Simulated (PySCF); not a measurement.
## CsO: single-point calculation

CsO, multiplicity 2, computed with UKS-blyp/ano-rcc-vdzp (PySCF 2.14.0).

The run did not end well.

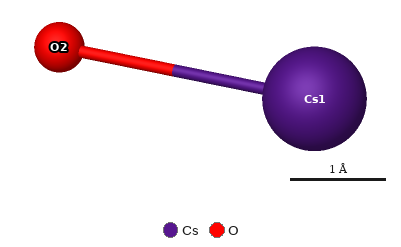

*The input geometry (ball-and-stick view, seen at a tilt; atoms are numbered from 1 in the order of the input). Sticks mark near contacts.*

Bond lengths as drawn: Cs–O 3.00 Å.

**Input**
```python
from pyscf import gto, dft

mol = gto.M(
    atom='Cs 0 0 0; O 0 0 3',
    basis='ano-rcc-vdzp',
    charge=0,
    spin=1,
    symmetry=True,
    verbose=3,
)
mf = dft.UKS(mol, xc='blyp')
mf = mf.sfx2c1e()
mf.kernel()
mf.analyze()
print('orbital energies (hartree):', [e[max(0, n-3):n+3].round(4) for e, n in zip(mf.mo_energy, mol.nelec)])
```

Launched with:
```bash
OMP_NUM_THREADS=1 python input.py
```

**What the program printed**
```
SCF not converged.
SCF energy = -7861.65006031338 after 50 cycles  <S^2> = 0.79127637  2S+1 = 2.040859
TODO: total wave-function symmetry for Coov
alpha occupancy for each irrep:     A1  E1x  E1y  E2x  E2y  E3x  E3y
                                    16    7    7    0    0    0    0
beta  occupancy for each irrep:     A1  E1x  E1y  E2x  E2y  E3x  E3y
                                    16    7    6    0    0    0    0
**** MO energy ****
alpha MO #1 (A1 #1), energy= -1312.96410231087 occ= 1
alpha MO #2 (A1 #2), energy= -205.979900940618 occ= 1
alpha MO #3 (E1x #1), energy= -184.97133789682 occ= 1
alpha MO #4 (E1y #1), energy= -184.97133789682 occ= 1
alpha MO #5 (A1 #3), energy= -184.97125955472 occ= 1
alpha MO #6 (A1 #4), energy= -42.8233178484951 occ= 1
alpha MO #7 (E1x #2), energy= -36.0423432126989 occ= 1
alpha MO #8 (E1y #2), energy= -36.0423432126989 occ= 1
alpha MO #9 (A1 #5), energy= -36.0422133865433 occ= 1
alpha MO #10 (E2x #1), energy= -25.9970794293334 occ= 1
alpha MO #11 (E2y #1), energy= -25.9970794293334 occ= 1
alpha MO #12 (E1x #3), energy= -25.99693015177 occ= 1
alpha MO #13 (E1y #3), energy= -25.99693015177 occ= 1
alpha MO #14 (A1 #6), energy= -25.9969259362266 occ= 1
alpha MO #15 (A1 #7), energy= -18.7092846013595 occ= 1
alpha MO #16 (A1 #8), energy= -8.07345454751517 occ= 1
alpha MO #17 (E1x #4), energy= -5.90016674137611 occ= 1
alpha MO #18 (E1y #4), energy= -5.90016674137611 occ= 1
alpha MO #19 (A1 #9), energy= -5.89933845603558 occ= 1
alpha MO #20 (E2x #2), energy= -2.71975820175865 occ= 1
alpha MO #21 (E2y #2), energy= -2.71975820175865 occ= 1
alpha MO #22 (E1x #5), energy= -2.71867740207957 occ= 1
alpha MO #23 (E1y #5), energy= -2.71867740207957 occ= 1
alpha MO #24 (A1 #10), energy= -2.71846350012602 occ= 1
alpha MO #25 (A1 #11), energy= -0.97587420057643 occ= 1
alpha MO #26 (A1 #12), energy= -0.676193947419494 occ= 1
alpha MO #27 (E1x #6), energy= -0.493252753806114 occ= 1
alpha MO #28 (E1y #6), energy= -0.493252753806114 occ= 1
alpha MO #29 (A1 #13), energy= -0.482163840536657 occ= 1
alpha MO #30 (A1 #14), energy= -0.12588493753636 occ= 1
alpha MO #31 (E1x #7), energy= -0.120275780512248 occ= 1
alpha MO #32 (E1y #7), energy= -0.120275780512248 occ= 1
alpha MO #33 (A1 #15), energy= -0.0675255063666089 occ= 0
alpha MO #34 (E1x #8), energy= -0.0209051127014075 occ= 0
alpha MO #35 (E1y #8), energy= -0.0209051127014075 occ= 0
alpha MO #36 (A1 #16), energy= -0.0186870733654068 occ= 0
alpha MO #37 (E2x #3), energy= -0.00048015299005133 occ= 0
alpha MO #38 (E2y #3), energy= -0.00048015299005133 occ= 0
alpha MO #39 (E1x #9), energy= 0.0197769800421208 occ= 0
alpha MO #40 (E1y #9), energy= 0.0197769800421208 occ= 0
alpha MO #41 (A1 #17), energy= 0.0505355967795404 occ= 0
alpha MO #42 (A1 #18), energy= 0.358294877421371 occ= 0
alpha MO #43 (A1 #19), energy= 0.458220427087029 occ= 0
alpha MO #44 (E1x #10), energy= 0.458593740080993 occ= 0
alpha MO #45 (E1y #10), energy= 0.458593740080993 occ= 0
alpha MO #46 (E1x #11), energy= 0.570613411851285 occ= 0
alpha MO #47 (E1y #11), energy= 0.570613411851285 occ= 0
alpha MO #48 (E3x #1), energy= 0.655175116927023 occ= 0
alpha MO #49 (E3y #1), energy= 0.655175116927023 occ= 0
alpha MO #50 (A1 #20), energy= 0.655679590819856 occ= 0
alpha MO #51 (E2x #4), energy= 0.66071589257939 occ= 0
alpha MO #52 (E2y #4), energy= 0.66071589257939 occ= 0
alpha MO #53 (A1 #21), energy= 0.6920681014891 occ= 0
alpha MO #54 (E1x #12), energy= 0.694216359554202 occ= 0
alpha MO #55 (E1y #12), energy= 0.694216359554202 occ= 0
alpha MO #56 (A1 #22), energy= 1.14734853988692 occ= 0
alpha MO #57 (E2x #5), energy= 1.89911873956238 occ= 0
alpha MO #58 (E2y #5), energy= 1.89911873956238 occ= 0
alpha MO #59 (E1x #13), energy= 1.95122511272189 occ= 0
alpha MO #60 (E1y #13), energy= 1.95122511272189 occ= 0
alpha MO #61 (A1 #23), energy= 1.97927894705887 occ= 0
beta  MO #1 (A1 #1), energy= -1312.96410408356 occ= 1
beta  MO #2 (A1 #2), energy= -205.979910396626 occ= 1
beta  MO #3 (E1x #1), energy= -184.97134647585 occ= 1
beta  MO #4 (E1y #1), energy= -184.97134647585 occ= 1
beta  MO #5 (A1 #3), energy= -184.971257905464 occ= 1
beta  MO #6 (A1 #4), energy= -42.8233216263359 occ= 1
beta  MO #7 (E1x #2), energy= -36.0423613859368 occ= 1
beta  MO #8 (E1y #2), energy= -36.0423613859368 occ= 1
beta  MO #9 (A1 #5), energy= -36.0421947180581 occ= 1
beta  MO #10 (E2x #1), energy= -25.9970984392472 occ= 1
beta  MO #11 (E2y #1), energy= -25.9970984392472 occ= 1
beta  MO #12 (E1x #3), energy= -25.9969370530837 occ= 1
beta  MO #13 (E1y #3), energy= -25.9969370530837 occ= 1
beta  MO #14 (A1 #6), energy= -25.9969158966002 occ= 1
beta  MO #15 (A1 #7), energy= -18.685614192967 occ= 1
beta  MO #16 (A1 #8), energy= -8.07346450770452 occ= 1
beta  MO #17 (E1x #4), energy= -5.90021079777269 occ= 1
beta  MO #18 (E1y #4), energy= -5.90021079777269 occ= 1
beta  MO #19 (A1 #9), energy= -5.8993131533745 occ= 1
beta  MO #20 (E2x #2), energy= -2.71979607921925 occ= 1
beta  MO #21 (E2y #2), energy= -2.71979607921925 occ= 1
beta  MO #22 (E1x #5), energy= -2.71870303535371 occ= 1
beta  MO #23 (E1y #5), energy= -2.71870303535371 occ= 1
beta  MO #24 (A1 #10), energy= -2.71844604733559 occ= 1
beta  MO #25 (A1 #11), energy= -0.97595476317625 occ= 1
beta  MO #26 (A1 #12), energy= -0.612702082511873 occ= 1
beta  MO #27 (E1x #6), energy= -0.493498657738095 occ= 1
beta  MO #28 (E1y #6), energy= -0.493498657738095 occ= 1
beta  MO #29 (A1 #13), energy= -0.481923680469953 occ= 1
beta  MO #30 (A1 #14), energy= -0.0985890934666696 occ= 1
beta  MO #31 (E1x #7), energy= -0.0918069828019561 occ= 1
beta  MO #32 (E1y #7), energy= -0.0918069828019561 occ= 0
beta  MO #33 (A1 #15), energy= -0.0661834718499743 occ= 0
beta  MO #34 (E1x #8), energy= -0.0217005047922527 occ= 0
beta  MO #35 (E1y #8), energy= -0.0217005047922527 occ= 0
beta  MO #36 (A1 #16), energy= -0.0192939188654173 occ= 0
beta  MO #37 (E2x #3), energy= -0.000278474098142079 occ= 0
beta  MO #38 (E2y #3), energy= -0.000278474098142079 occ= 0
beta  MO #39 (E1x #9), energy= 0.0208352278920607 occ= 0
beta  MO #40 (E1y #9), energy= 0.0208352278920607 occ= 0
beta  MO #41 (A1 #17), energy= 0.0536263452628623 occ= 0
beta  MO #42 (A1 #18), energy= 0.360491001251728 occ= 0
beta  MO #43 (E1x #10), energy= 0.459355097019997 occ= 0
beta  MO #44 (E1y #10), energy= 0.459355097019997 occ= 0
beta  MO #45 (A1 #19), energy= 0.463131140094093 occ= 0
beta  MO #46 (E1x #11), energy= 0.582059872557572 occ= 0
beta  MO #47 (E1y #11), energy= 0.582059872557572 occ= 0
beta  MO #48 (E3x #1), energy= 0.655146477917285 occ= 0
beta  MO #49 (E3y #1), energy= 0.655146477917285 occ= 0
beta  MO #50 (A1 #20), energy= 0.657990580870441 occ= 0
beta  MO #51 (E2x #4), energy= 0.660477862479772 occ= 0
beta  MO #52 (E2y #4), energy= 0.660477862479772 occ= 0
beta  MO #53 (E1x #12), energy= 0.696958715236548 occ= 0
beta  MO #54 (E1y #12), energy= 0.696958715236548 occ= 0
beta  MO #55 (A1 #21), energy= 0.703744807513789 occ= 0
beta  MO #56 (A1 #22), energy= 1.18388442464945 occ= 0
beta  MO #57 (E1x #13), energy= 1.97041374439342 occ= 0
beta  MO #58 (E1y #13), energy= 1.97041374439342 occ= 0
beta  MO #59 (E2x #5), energy= 1.97638888182078 occ= 0
beta  MO #60 (E2y #5), energy= 1.97638888182078 occ= 0
beta  MO #61 (A1 #23), energy= 2.01843213932461 occ= 0
 ** Mulliken pop alpha/beta on meta-lowdin orthogonal AOs **
 ** Mulliken atomic charges   ( Nelec_alpha | Nelec_beta ) **
charge of  0Cs =      0.71020  (    27.09229     27.19751 )
charge of  1O =     -0.71020  (     4.90771      3.80249 )
Dipole moment(X, Y, Z, Debye):  0.00000,  0.00000, -8.37931
orbital energies (hartree): [array([-0.1259, -0.1203, -0.1203, -0.0675, -0.0209, -0.0209]), array([-0.4819, -0.0986, -0.0918, -0.0918, -0.0662, -0.0217])]
```

**What the run reported**

| quantity | value |
| --- | --- |
| outcome | not converged |
| SCF energy | −7861.650060 hartree |
| ⟨S²⟩ | 0.791 |
| dipole moment | 8.38 D |
| hardware | 1 CPU thread, shared host |
| wall time | 21 s |

The run did not converge. Its last values are not results.

Hardware used: one thread of Arm Neoverse V2. The machine was shared with other jobs.
